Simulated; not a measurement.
# Structure: Honeycomb SnTe bilayer

Honeycomb SnTe bilayer; a = 4.238 Å in the plane. This is the relaxed structure, by PBE with D3(BJ) dispersion.

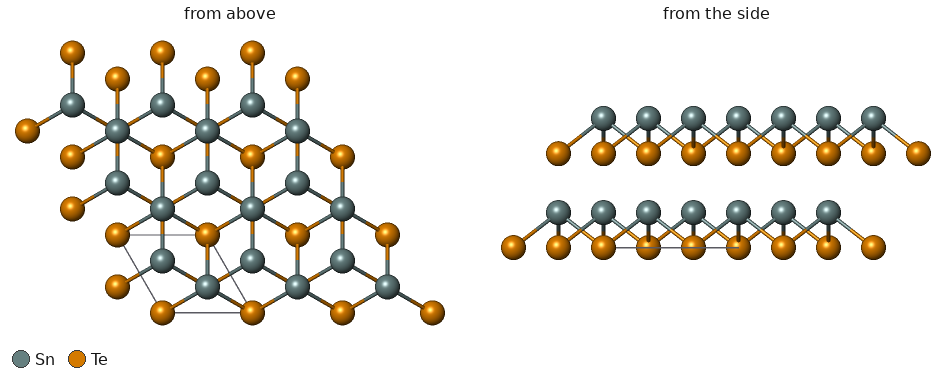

Two layers lie on one another. The gap between them, from the highest nuclei of one to the lowest of the next, measures 2.77 Å, and no bonds cross it. The closest atoms on its two sides are 3.70 Å apart. Around each Sn lie three Te, 2.95–2.96 Å away.

Measured cost: 1.8 min on 4 threads of Arm Neoverse V1, shared host (cell relaxation, PBE-D3(BJ), SnTe, 4 atoms, k-mesh 12×12×1, cutoff 420 eV).
